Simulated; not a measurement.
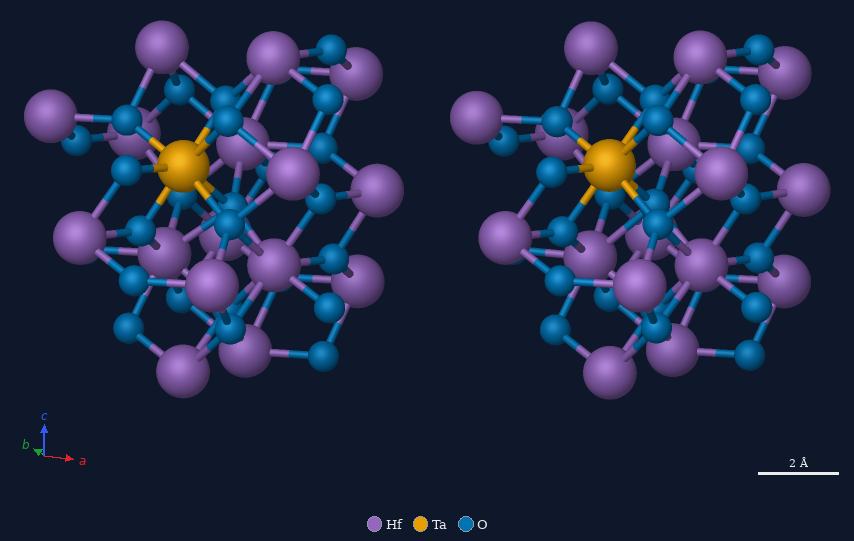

Two geometries of a defect cell of composition Hf$_{31}$TaO$_{64}$ (cell charge −1), drawn at one scale. One is the start of a relaxation, the other its converged end. The picture is a ball-and-stick view of the atoms within 5.0 Å of the atom that moves most (axes of the cell of the calculation (origin shifted)), seen slightly off an axis.

These are results of DFT, PBEsol, PAW, plane waves, not measurements. Settings: plane-wave cutoff 420 eV; k-point mesh 1 × 1 × 1; mesh shifted by (0.25, 0.25, 0.25); no spin polarisation; atoms relaxed in a fixed cell; force threshold 0.03 eV/Å; at most 80 steps.

Q: Which geometry has the lower energy?

A: The left one is the relaxed one. After 12 geometry steps the energy has fallen by 1.271 eV per cell of the calculation. Largest force component: 1.5 eV/Å at the start, 0.02 eV/Å at the end. The atom that moves furthest is an O atom (0.16 Å roughly along [3 −1 −2]). Largest moves by element: O 0.16 Å, Ta 0.12 Å, Hf 0.11 Å. The cell stays as it was. Some distances before and after: Hf–Ta 3.441 → 3.252 Å, Hf–Ta 3.438 → 3.273 Å, Hf–Hf 3.562 → 3.426 Å, O–Ta 2.125 → 2.003 Å. Among the angles between lasting bonds that change: Hf–O–Hf 133.7° → 143.4°, Hf–O–Ta 106.5° → 98.4°, Hf–O–Ta 100.8° → 94.2°. The run took 16 s on 1 × NVIDIA GB200 with 8 threads of Arm Neoverse-V2, peak memory 2.1 GiB.

Limits of the set-up: the cell is charged, on a uniform background, and energies carry no finite-size correction.
